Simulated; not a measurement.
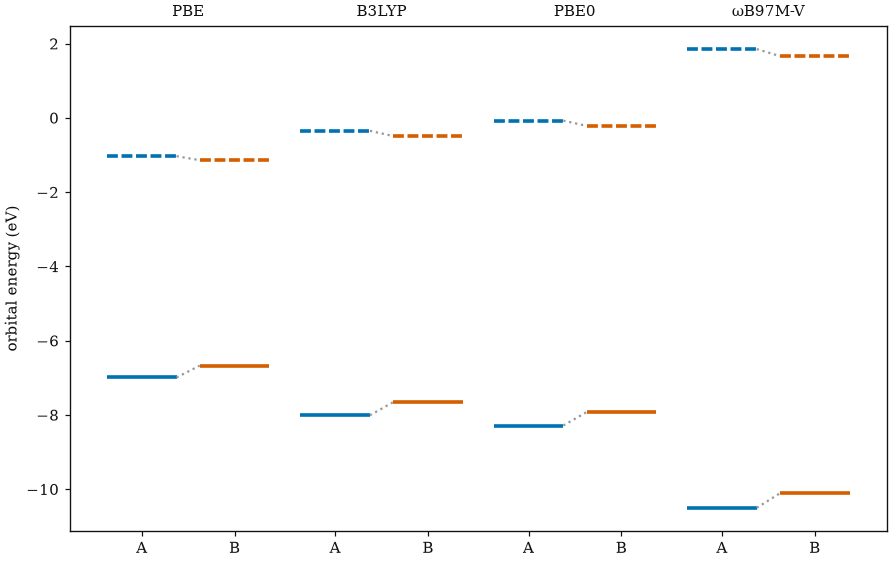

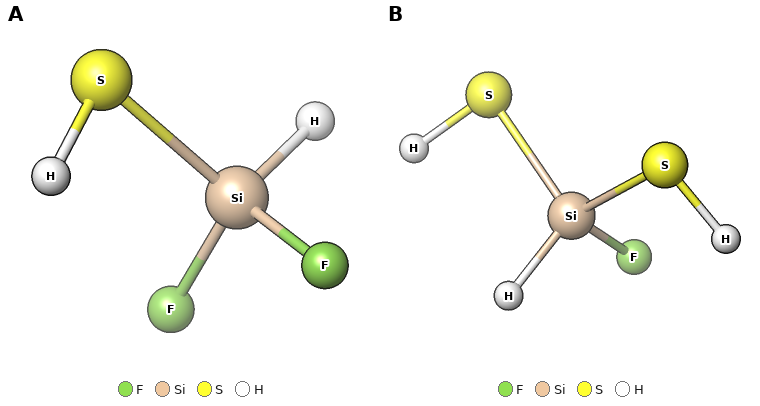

One change: A, SiH₂SF₂ (SMILES F[SiH](F)S), becomes B, SiH₃S₂F (SMILES F[SiH](S)S). F on Si is replaced by SH. HOMO (solid) and LUMO (dashed) computed in def2-TZVPP at PBE0-D4/def2-TZVP geometries, both minima by their frequencies, gas phase. Empty levels above zero depend strongly on the basis.

Q: What does the change do to HOMO and LUMO?

A: PBE: the HOMO rises by 0.32 eV, the LUMO falls by 0.11 eV, and the separation goes from 5.96 to 5.53 eV. B3LYP: the HOMO rises by 0.35 eV, the LUMO falls by 0.14 eV, and the separation goes from 7.66 to 7.17 eV. PBE0: the HOMO rises by 0.36 eV, the LUMO falls by 0.14 eV, and the separation goes from 8.21 to 7.71 eV. ωB97M-V: the HOMO rises by 0.39 eV, the LUMO falls by 0.19 eV, and the separation goes from 12.36 to 11.77 eV.

Q: Do the functionals agree on the effect?

A: They agree on the direction for both levels; the HOMO shift lies between 0.32 and 0.39 eV and the LUMO shift between −0.19 and −0.11 eV, while the separations themselves differ by up to 6.4 eV between functionals.
